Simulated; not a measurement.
Run report: CH6BFO, molecular dynamics (part 1 of 5)

CH6BFO, computed with RHF/cc-pVDZ.

It belongs to a series of runs on one base structure; here: dynamics from the highest image of the converged band. Figures and captions count atoms from 1; the log counts them from 0 in places.

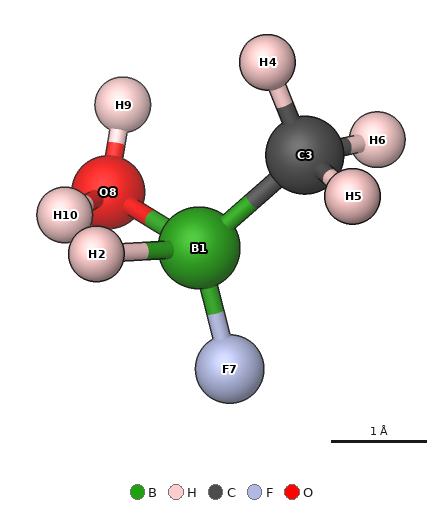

The starting structure (ball-and-stick view, seen at a tilt; atoms are numbered from 1 in the order of the input). Bond lengths as drawn: B–C 1.58 Å, B–F 1.35 Å, B–H 1.41 Å, B–O 1.56 Å, C–H 1.09 to 1.10 Å and H–O 0.95 to 1.22 Å.

## Input
```yaml
crystal:
  periodic: [false, false, false]
  atoms:
    - { symbol: B, position_ang: [0.007995, 0.482142, 0.010731] }
    - { symbol: H, position_ang: [-0.384429, -0.572807, 0.852112] }
    - { symbol: C, position_ang: [1.329801, 0.102015, -0.765982] }
    - { symbol: H, position_ang: [2.123588, -0.268442, -0.110191] }
    - { symbol: H, position_ang: [1.131217, -0.669094, -1.514658] }
    - { symbol: H, position_ang: [1.711983, 0.981205, -1.297711] }
    - { symbol: F, position_ang: [-1.090752, 0.863059, -0.679195] }
    - { symbol: O, position_ang: [0.183659, 1.396618, 1.265774] }
    - { symbol: H, position_ang: [1.092725, 1.575517, 1.468407] }
    - { symbol: H, position_ang: [-0.151185, 0.240287, 1.437916] }
basis:
  gaussian: { orbitals: cc-pVDZ }
hamiltonian:
  xc: hf
md:
  timestep: 0.5
  n_steps: 200
  ensemble: nve
  temperature: 300.0
  initial_velocities: maxwell_boltzmann
  seed: 10248
```

Run on 1 thread of Arm Neoverse V1, 24 GiB of memory available, shared host.

Launched with:
```bash
dft run input.yaml --threads 1 --pin off --max-ram 2048MiB --backend cpu --events-out ev --progress --plain --runs-dir out
```

## The program's output
```
Engine: dft, aarch64-unknown-linux-gnu
Functional definition: HF
  exchange = exact_x
  correlation = 0
894 factors; integrals over basis functions are off by at most 5.3e-4 eV
mean field evaluation 1: about -6537.1902 eV, gradient 3.8e1 eV
mean field evaluation 2: about -6537.3260 eV, gradient 3.8e1 eV
mean field evaluation 4: about -6540.4541 eV, gradient 3.5e0 eV
mean field evaluation 8: about -6540.4985 eV, gradient 1.8e-4 eV
mean field -6540.49848920 eV, -240.3588861688 hartree, gradient 2.2e-5 eV, S^2 0.000000; 0 other end points of the search recorded, 0 dependent functions left out
the calculation of the forces begins
reference -6540.49848920 eV, -240.3588861688 hartree; 17, 17 occupied and 69, 69 virtual orbitals, 894 factors
md step     0: t =     0.00 fs  T =   300.0 K  F+E_penalty+E_count = -6540.49848920 eV  E_kin = 0.310224 eV  conserved = -6540.18826520 eV  (34 SCF iters)
these checks for a lower state are left out or cut short: starts, cluster_reference, orbital_swaps, neighbouring_geometries, increment
894 factors; integrals over basis functions are off by at most 5.7e-4 eV
mean field evaluation 16: about -6540.4890 eV, gradient 7.7e-3 eV
mean field -6540.48900737 eV, -240.3585377183 hartree, gradient 8.5e-5 eV, S^2 0.000000; 0 other end points of the search recorded, 0 dependent functions left out
the calculation of the forces begins
reference -6540.48900737 eV, -240.3585377183 hartree; 17, 17 occupied and 69, 69 virtual orbitals, 894 factors
md step     1: t =     0.50 fs  T =   291.1 K  F+E_penalty+E_count = -6540.48900737 eV  E_kin = 0.300990 eV  conserved = -6540.18801753 eV  (34 SCF iters)
[... from here on the SCF iterations and repeated set-up lines of each step are left out, up to the last step ...]
md step     2: t =     1.00 fs  T =   267.5 K  F+E_penalty+E_count = -6540.46409841 eV  E_kin = 0.276603 eV  conserved = -6540.18749589 eV  (33 SCF iters)
md step     3: t =     1.50 fs  T =   236.8 K  F+E_penalty+E_count = -6540.43179963 eV  E_kin = 0.244848 eV  conserved = -6540.18695170 eV  (34 SCF iters)
md step     4: t =     2.00 fs  T =   207.0 K  F+E_penalty+E_count = -6540.40064681 eV  E_kin = 0.214072 eV  conserved = -6540.18657444 eV  (34 SCF iters)
md step     5: t =     2.50 fs  T =   183.9 K  F+E_penalty+E_count = -6540.37660068 eV  E_kin = 0.190138 eV  conserved = -6540.18646262 eV  (34 SCF iters)
md step     6: t =     3.00 fs  T =   169.0 K  F+E_penalty+E_count = -6540.36140752 eV  E_kin = 0.174780 eV  conserved = -6540.18662767 eV  (35 SCF iters)
md step     7: t =     3.50 fs  T =   160.0 K  F+E_penalty+E_count = -6540.35243494 eV  E_kin = 0.165445 eV  conserved = -6540.18698951 eV  (34 SCF iters)
md step     8: t =     4.00 fs  T =   151.5 K  F+E_penalty+E_count = -6540.34403601 eV  E_kin = 0.156666 eV  conserved = -6540.18736974 eV  (35 SCF iters)
md step     9: t =     4.50 fs  T =   138.2 K  F+E_penalty+E_count = -6540.33045955 eV  E_kin = 0.142938 eV  conserved = -6540.18752150 eV  (34 SCF iters)
md step    10: t =     5.00 fs  T =   118.4 K  F+E_penalty+E_count = -6540.30966894 eV  E_kin = 0.122412 eV  conserved = -6540.18725693 eV  (34 SCF iters)
md step    11: t =     5.50 fs  T =    96.1 K  F+E_penalty+E_count = -6540.28601475 eV  E_kin = 0.099365 eV  conserved = -6540.18664967 eV  (34 SCF iters)
md step    12: t =     6.00 fs  T =    80.0 K  F+E_penalty+E_count = -6540.26885199 eV  E_kin = 0.082749 eV  conserved = -6540.18610278 eV  (34 SCF iters)
md step    13: t =     6.50 fs  T =    77.7 K  F+E_penalty+E_count = -6540.26642170 eV  E_kin = 0.080362 eV  conserved = -6540.18605935 eV  (35 SCF iters)
md step    14: t =     7.00 fs  T =    89.7 K  F+E_penalty+E_count = -6540.27936968 eV  E_kin = 0.092807 eV  conserved = -6540.18656309 eV  (34 SCF iters)
md step    15: t =     7.50 fs  T =   109.2 K  F+E_penalty+E_count = -6540.30009032 eV  E_kin = 0.112875 eV  conserved = -6540.18721510 eV  (35 SCF iters)
md step    16: t =     8.00 fs  T =   126.6 K  F+E_penalty+E_count = -6540.31851004 eV  E_kin = 0.130927 eV  conserved = -6540.18758283 eV  (34 SCF iters)
md step    17: t =     8.50 fs  T =   136.4 K  F+E_penalty+E_count = -6540.32859938 eV  E_kin = 0.141065 eV  conserved = -6540.18753417 eV  (35 SCF iters)
md step    18: t =     9.00 fs  T =   138.7 K  F+E_penalty+E_count = -6540.33064634 eV  E_kin = 0.143433 eV  conserved = -6540.18721331 eV  (34 SCF iters)
md step    19: t =     9.50 fs  T =   137.8 K  F+E_penalty+E_count = -6540.32930690 eV  E_kin = 0.142461 eV  conserved = -6540.18684630 eV  (55 SCF iters)
md step    20: t =    10.00 fs  T =   138.8 K  F+E_penalty+E_count = -6540.33016124 eV  E_kin = 0.143554 eV  conserved = -6540.18660743 eV  (35 SCF iters)
md step    21: t =    10.50 fs  T =   145.4 K  F+E_penalty+E_count = -6540.33690337 eV  E_kin = 0.150320 eV  conserved = -6540.18658387 eV  (34 SCF iters)
md step    22: t =    11.00 fs  T =   157.7 K  F+E_penalty+E_count = -6540.34987559 eV  E_kin = 0.163093 eV  conserved = -6540.18678241 eV  (34 SCF iters)
md step    23: t =    11.50 fs  T =   172.9 K  F+E_penalty+E_count = -6540.36596220 eV  E_kin = 0.178834 eV  conserved = -6540.18712793 eV  (35 SCF iters)
md step    24: t =    12.00 fs  T =   186.1 K  F+E_penalty+E_count = -6540.37986426 eV  E_kin = 0.192410 eV  conserved = -6540.18745395 eV  (34 SCF iters)
md step    25: t =    12.50 fs  T =   192.7 K  F+E_penalty+E_count = -6540.38681290 eV  E_kin = 0.199288 eV  conserved = -6540.18752482 eV  (33 SCF iters)
md step    26: t =    13.00 fs  T =   192.5 K  F+E_penalty+E_count = -6540.38620782 eV  E_kin = 0.199056 eV  conserved = -6540.18715211 eV  (33 SCF iters)
md step    27: t =    13.50 fs  T =   191.4 K  F+E_penalty+E_count = -6540.38429445 eV  E_kin = 0.197903 eV  conserved = -6540.18639168 eV  (35 SCF iters)
md step    28: t =    14.00 fs  T =   200.6 K  F+E_penalty+E_count = -6540.39303360 eV  E_kin = 0.207403 eV  conserved = -6540.18563078 eV  (33 SCF iters)
md step    29: t =    14.50 fs  T =   231.0 K  F+E_penalty+E_count = -6540.42421315 eV  E_kin = 0.238877 eV  conserved = -6540.18533580 eV  (34 SCF iters)
md step    30: t =    15.00 fs  T =   287.2 K  F+E_penalty+E_count = -6540.48265920 eV  E_kin = 0.297026 eV  conserved = -6540.18563360 eV  (34 SCF iters)
md step    31: t =    15.50 fs  T =   365.7 K  F+E_penalty+E_count = -6540.56444974 eV  E_kin = 0.378194 eV  conserved = -6540.18625615 eV  (33 SCF iters)
md step    32: t =    16.00 fs  T =   458.3 K  F+E_penalty+E_count = -6540.66089301 eV  E_kin = 0.473963 eV  conserved = -6540.18693018 eV  (35 SCF iters)
md step    33: t =    16.50 fs  T =   556.3 K  F+E_penalty+E_count = -6540.76286771 eV  E_kin = 0.575211 eV  conserved = -6540.18765691 eV  (35 SCF iters)
md step    34: t =    17.00 fs  T =   650.8 K  F+E_penalty+E_count = -6540.86144817 eV  E_kin = 0.672947 eV  conserved = -6540.18850095 eV  (35 SCF iters)
md step    35: t =    17.50 fs  T =   733.4 K  F+E_penalty+E_count = -6540.94748784 eV  E_kin = 0.758366 eV  conserved = -6540.18912211 eV  (34 SCF iters)
md step    36: t =    18.00 fs  T =   800.3 K  F+E_penalty+E_count = -6541.01631354 eV  E_kin = 0.827569 eV  conserved = -6540.18874409 eV  (34 SCF iters)
md step    37: t =    18.50 fs  T =   860.7 K  F+E_penalty+E_count = -6541.07723865 eV  E_kin = 0.890036 eV  conserved = -6540.18720306 eV  (34 SCF iters)
md step    38: t =    19.00 fs  T =   935.5 K  F+E_penalty+E_count = -6541.15351674 eV  E_kin = 0.967394 eV  conserved = -6540.18612308 eV  (34 SCF iters)
md step    39: t =    19.50 fs  T =  1036.5 K  F+E_penalty+E_count = -6541.25933503 eV  E_kin = 1.071861 eV  conserved = -6540.18747443 eV  (34 SCF iters)
md step    40: t =    20.00 fs  T =  1145.2 K  F+E_penalty+E_count = -6541.37479073 eV  E_kin = 1.184253 eV  conserved = -6540.19053797 eV  (34 SCF iters)
md step    41: t =    20.50 fs  T =  1222.5 K  F+E_penalty+E_count = -6541.45675407 eV  E_kin = 1.264159 eV  conserved = -6540.19259555 eV  (33 SCF iters)
md step    42: t =    21.00 fs  T =  1241.7 K  F+E_penalty+E_count = -6541.47626140 eV  E_kin = 1.284034 eV  conserved = -6540.19222708 eV  (33 SCF iters)
md step    43: t =    21.50 fs  T =  1208.1 K  F+E_penalty+E_count = -6541.43941845 eV  E_kin = 1.249301 eV  conserved = -6540.19011720 eV  (33 SCF iters)
md step    44: t =    22.00 fs  T =  1151.6 K  F+E_penalty+E_count = -6541.37860705 eV  E_kin = 1.190879 eV  conserved = -6540.18772765 eV  (33 SCF iters)
md step    45: t =    22.50 fs  T =  1107.1 K  F+E_penalty+E_count = -6541.33104579 eV  E_kin = 1.144871 eV  conserved = -6540.18617512 eV  (33 SCF iters)
md step    46: t =    23.00 fs  T =  1098.4 K  F+E_penalty+E_count = -6541.32164190 eV  E_kin = 1.135830 eV  conserved = -6540.18581191 eV  (33 SCF iters)
md step    47: t =    23.50 fs  T =  1132.2 K  F+E_penalty+E_count = -6541.35711254 eV  E_kin = 1.170764 eV  conserved = -6540.18634872 eV  (34 SCF iters)
md step    48: t =    24.00 fs  T =  1201.5 K  F+E_penalty+E_count = -6541.42980660 eV  E_kin = 1.242484 eV  conserved = -6540.18732290 eV  (33 SCF iters)
md step    49: t =    24.50 fs  T =  1291.9 K  F+E_penalty+E_count = -6541.52446393 eV  E_kin = 1.335969 eV  conserved = -6540.18849512 eV  (32 SCF iters)
md step    50: t =    25.00 fs  T =  1385.0 K  F+E_penalty+E_count = -6541.62208763 eV  E_kin = 1.432224 eV  conserved = -6540.18986314 eV  (35 SCF iters)
md step    51: t =    25.50 fs  T =  1459.5 K  F+E_penalty+E_count = -6541.70061321 eV  E_kin = 1.509282 eV  conserved = -6540.19133139 eV  (34 SCF iters)
md step    52: t =    26.00 fs  T =  1494.0 K  F+E_penalty+E_count = -6541.73717882 eV  E_kin = 1.544908 eV  conserved = -6540.19227099 eV  (58 SCF iters)
md step    53: t =    26.50 fs  T =  1476.3 K  F+E_penalty+E_count = -6541.71808705 eV  E_kin = 1.526617 eV  conserved = -6540.19147000 eV  (35 SCF iters)
md step    54: t =    27.00 fs  T =  1419.2 K  F+E_penalty+E_count = -6541.65586195 eV  E_kin = 1.467528 eV  conserved = -6540.18833409 eV  (35 SCF iters)
md step    55: t =    27.50 fs  T =  1363.9 K  F+E_penalty+E_count = -6541.59527048 eV  E_kin = 1.410379 eV  conserved = -6540.18489107 eV  (35 SCF iters)
md step    56: t =    28.00 fs  T =  1352.3 K  F+E_penalty+E_count = -6541.58314801 eV  E_kin = 1.398400 eV  conserved = -6540.18474811 eV  (35 SCF iters)
md step    57: t =    28.50 fs  T =  1384.7 K  F+E_penalty+E_count = -6541.62007000 eV  E_kin = 1.431902 eV  conserved = -6540.18816829 eV  (35 SCF iters)
md step    58: t =    29.00 fs  T =  1417.8 K  F+E_penalty+E_count = -6541.65749754 eV  E_kin = 1.466073 eV  conserved = -6540.19142468 eV  (35 SCF iters)
md step    59: t =    29.50 fs  T =  1408.4 K  F+E_penalty+E_count = -6541.64822898 eV  E_kin = 1.456440 eV  conserved = -6540.19178897 eV  (35 SCF iters)
md step    60: t =    30.00 fs  T =  1350.2 K  F+E_penalty+E_count = -6541.58593665 eV  E_kin = 1.396209 eV  conserved = -6540.18972770 eV  (35 SCF iters)
md step    61: t =    30.50 fs  T =  1270.2 K  F+E_penalty+E_count = -6541.50064663 eV  E_kin = 1.313447 eV  conserved = -6540.18719951 eV  (35 SCF iters)
md step    62: t =    31.00 fs  T =  1204.0 K  F+E_penalty+E_count = -6541.43077159 eV  E_kin = 1.245011 eV  conserved = -6540.18576105 eV  (36 SCF iters)
md step    63: t =    31.50 fs  T =  1173.8 K  F+E_penalty+E_count = -6541.39959999 eV  E_kin = 1.213848 eV  conserved = -6540.18575215 eV  (35 SCF iters)
md step    64: t =    32.00 fs  T =  1182.3 K  F+E_penalty+E_count = -6541.40918502 eV  E_kin = 1.222608 eV  conserved = -6540.18657740 eV  (35 SCF iters)
md step    65: t =    32.50 fs  T =  1219.0 K  F+E_penalty+E_count = -6541.44815915 eV  E_kin = 1.260583 eV  conserved = -6540.18757629 eV  (37 SCF iters)
md step    66: t =    33.00 fs  T =  1269.5 K  F+E_penalty+E_count = -6541.50133403 eV  E_kin = 1.312801 eV  conserved = -6540.18853343 eV  (37 SCF iters)
md step    67: t =    33.50 fs  T =  1319.0 K  F+E_penalty+E_count = -6541.55348584 eV  E_kin = 1.363986 eV  conserved = -6540.18949959 eV  (36 SCF iters)
md step    68: t =    34.00 fs  T =  1353.0 K  F+E_penalty+E_count = -6541.58943406 eV  E_kin = 1.399130 eV  conserved = -6540.19030426 eV  (36 SCF iters)
md step    69: t =    34.50 fs  T =  1360.5 K  F+E_penalty+E_count = -6541.59718888 eV  E_kin = 1.406906 eV  conserved = -6540.19028329 eV  (36 SCF iters)
md step    70: t =    35.00 fs  T =  1343.0 K  F+E_penalty+E_count = -6541.57758311 eV  E_kin = 1.388792 eV  conserved = -6540.18879089 eV  (36 SCF iters)
md step    71: t =    35.50 fs  T =  1320.7 K  F+E_penalty+E_count = -6541.55227226 eV  E_kin = 1.365696 eV  conserved = -6540.18657646 eV  (37 SCF iters)
md step    72: t =    36.00 fs  T =  1320.7 K  F+E_penalty+E_count = -6541.55174684 eV  E_kin = 1.365745 eV  conserved = -6540.18600153 eV  (36 SCF iters)
md step    73: t =    36.50 fs  T =  1349.0 K  F+E_penalty+E_count = -6541.58311583 eV  E_kin = 1.394955 eV  conserved = -6540.18816069 eV  (36 SCF iters)
md step    74: t =    37.00 fs  T =  1378.2 K  F+E_penalty+E_count = -6541.61609526 eV  E_kin = 1.425174 eV  conserved = -6540.19092151 eV  (36 SCF iters)
md step    75: t =    37.50 fs  T =  1373.2 K  F+E_penalty+E_count = -6541.61170305 eV  E_kin = 1.420032 eV  conserved = -6540.19167100 eV  (36 SCF iters)
md step    76: t =    38.00 fs  T =  1323.4 K  F+E_penalty+E_count = -6541.55867561 eV  E_kin = 1.368528 eV  conserved = -6540.19014761 eV  (36 SCF iters)
md step    77: t =    38.50 fs  T =  1248.3 K  F+E_penalty+E_count = -6541.47871268 eV  E_kin = 1.290835 eV  conserved = -6540.18787791 eV  (36 SCF iters)
md step    78: t =    39.00 fs  T =  1179.0 K  F+E_penalty+E_count = -6541.40555530 eV  E_kin = 1.219225 eV  conserved = -6540.18632984 eV  (36 SCF iters)
md step    79: t =    39.50 fs  T =  1138.7 K  F+E_penalty+E_count = -6541.36341962 eV  E_kin = 1.177507 eV  conserved = -6540.18591228 eV  (37 SCF iters)
md step    80: t =    40.00 fs  T =  1135.2 K  F+E_penalty+E_count = -6541.36006548 eV  E_kin = 1.173869 eV  conserved = -6540.18619671 eV  (37 SCF iters)
md step    81: t =    40.50 fs  T =  1165.8 K  F+E_penalty+E_count = -6541.39219919 eV  E_kin = 1.205497 eV  conserved = -6540.18670187 eV  (36 SCF iters)
md step    82: t =    41.00 fs  T =  1223.3 K  F+E_penalty+E_count = -6541.45232981 eV  E_kin = 1.264985 eV  conserved = -6540.18734493 eV  (35 SCF iters)
md step    83: t =    41.50 fs  T =  1297.8 K  F+E_penalty+E_count = -6541.53033746 eV  E_kin = 1.342018 eV  conserved = -6540.18831922 eV  (36 SCF iters)
md step    84: t =    42.00 fs  T =  1374.7 K  F+E_penalty+E_count = -6541.61120547 eV  E_kin = 1.421514 eV  conserved = -6540.18969185 eV  (36 SCF iters)
md step    85: t =    42.50 fs  T =  1434.9 K  F+E_penalty+E_count = -6541.67480431 eV  E_kin = 1.483811 eV  conserved = -6540.19099357 eV  (36 SCF iters)
md step    86: t =    43.00 fs  T =  1462.6 K  F+E_penalty+E_count = -6541.70359240 eV  E_kin = 1.512467 eV  conserved = -6540.19112520 eV  (36 SCF iters)
md step    87: t =    43.50 fs  T =  1459.5 K  F+E_penalty+E_count = -6541.69845920 eV  E_kin = 1.509201 eV  conserved = -6540.18925812 eV  (36 SCF iters)
md step    88: t =    44.00 fs  T =  1452.2 K  F+E_penalty+E_count = -6541.68834228 eV  E_kin = 1.501664 eV  conserved = -6540.18667836 eV  (36 SCF iters)
md step    89: t =    44.50 fs  T =  1472.8 K  F+E_penalty+E_count = -6541.70950938 eV  E_kin = 1.522973 eV  conserved = -6540.18653601 eV  (36 SCF iters)
md step    90: t =    45.00 fs  T =  1520.7 K  F+E_penalty+E_count = -6541.76219232 eV  E_kin = 1.572534 eV  conserved = -6540.18965806 eV  (36 SCF iters)
md step    91: t =    45.50 fs  T =  1554.7 K  F+E_penalty+E_count = -6541.80052952 eV  E_kin = 1.607677 eV  conserved = -6540.19285224 eV  (36 SCF iters)
md step    92: t =    46.00 fs  T =  1531.4 K  F+E_penalty+E_count = -6541.77671150 eV  E_kin = 1.583598 eV  conserved = -6540.19311398 eV  (37 SCF iters)
md step    93: t =    46.50 fs  T =  1444.6 K  F+E_penalty+E_count = -6541.68446715 eV  E_kin = 1.493879 eV  conserved = -6540.19058805 eV  (36 SCF iters)
md step    94: t =    47.00 fs  T =  1326.6 K  F+E_penalty+E_count = -6541.55919840 eV  E_kin = 1.371800 eV  conserved = -6540.18739847 eV  (37 SCF iters)
md step    95: t =    47.50 fs  T =  1220.8 K  F+E_penalty+E_count = -6541.44792723 eV  E_kin = 1.262452 eV  conserved = -6540.18547495 eV  (36 SCF iters)
md step    96: t =    48.00 fs  T =  1155.8 K  F+E_penalty+E_count = -6541.38048685 eV  E_kin = 1.195177 eV  conserved = -6540.18530972 eV  (37 SCF iters)
md step    97: t =    48.50 fs  T =  1136.1 K  F+E_penalty+E_count = -6541.36094617 eV  E_kin = 1.174772 eV  conserved = -6540.18617425 eV  (36 SCF iters)
md step    98: t =    49.00 fs  T =  1150.6 K  F+E_penalty+E_count = -6541.37699737 eV  E_kin = 1.189762 eV  conserved = -6540.18723518 eV  (36 SCF iters)
md step    99: t =    49.50 fs  T =  1183.4 K  F+E_penalty+E_count = -6541.41197540 eV  E_kin = 1.223736 eV  conserved = -6540.18823985 eV  (37 SCF iters)
md step   100: t =    50.00 fs  T =  1218.6 K  F+E_penalty+E_count = -6541.44937771 eV  E_kin = 1.260083 eV  conserved = -6540.18929483 eV  (36 SCF iters)
md step   101: t =    50.50 fs  T =  1239.9 K  F+E_penalty+E_count = -6541.47239942 eV  E_kin = 1.282144 eV  conserved = -6540.19025520 eV  (37 SCF iters)
md step   102: t =    51.00 fs  T =  1234.5 K  F+E_penalty+E_count = -6541.46697865 eV  E_kin = 1.276605 eV  conserved = -6540.19037339 eV  (37 SCF iters)
md step   103: t =    51.50 fs  T =  1202.9 K  F+E_penalty+E_count = -6541.43276859 eV  E_kin = 1.243907 eV  conserved = -6540.18886205 eV  (37 SCF iters)
md step   104: t =    52.00 fs  T =  1166.7 K  F+E_penalty+E_count = -6541.39290143 eV  E_kin = 1.206431 eV  conserved = -6540.18647037 eV  (37 SCF iters)
md step   105: t =    52.50 fs  T =  1156.2 K  F+E_penalty+E_count = -6541.38137668 eV  E_kin = 1.195599 eV  conserved = -6540.18577801 eV  (55 SCF iters)
md step   106: t =    53.00 fs  T =  1179.3 K  F+E_penalty+E_count = -6541.40743059 eV  E_kin = 1.219477 eV  conserved = -6540.18795322 eV  (33 SCF iters)
md step   107: t =    53.50 fs  T =  1208.9 K  F+E_penalty+E_count = -6541.44067290 eV  E_kin = 1.250085 eV  conserved = -6540.19058765 eV  (34 SCF iters)
md step   108: t =    54.00 fs  T =  1211.5 K  F+E_penalty+E_count = -6541.44382680 eV  E_kin = 1.252837 eV  conserved = -6540.19098942 eV  (33 SCF iters)
md step   109: t =    54.50 fs  T =  1180.6 K  F+E_penalty+E_count = -6541.41026589 eV  E_kin = 1.220879 eV  conserved = -6540.18938710 eV  (34 SCF iters)
md step   110: t =    55.00 fs  T =  1135.9 K  F+E_penalty+E_count = -6541.36234304 eV  E_kin = 1.174576 eV  conserved = -6540.18776730 eV  (37 SCF iters)
md step   111: t =    55.50 fs  T =  1099.2 K  F+E_penalty+E_count = -6541.32393252 eV  E_kin = 1.136659 eV  conserved = -6540.18727401 eV  (37 SCF iters)
md step   112: t =    56.00 fs  T =  1079.0 K  F+E_penalty+E_count = -6541.30324544 eV  E_kin = 1.115738 eV  conserved = -6540.18750786 eV  (37 SCF iters)
md step   113: t =    56.50 fs  T =  1073.1 K  F+E_penalty+E_count = -6541.29734492 eV  E_kin = 1.109675 eV  conserved = -6540.18766947 eV  (37 SCF iters)
md step   114: t =    57.00 fs  T =  1079.1 K  F+E_penalty+E_count = -6541.30344960 eV  E_kin = 1.115909 eV  conserved = -6540.18754063 eV  (37 SCF iters)
md step   115: t =    57.50 fs  T =  1097.8 K  F+E_penalty+E_count = -6541.32263498 eV  E_kin = 1.135182 eV  conserved = -6540.18745278 eV  (35 SCF iters)
```
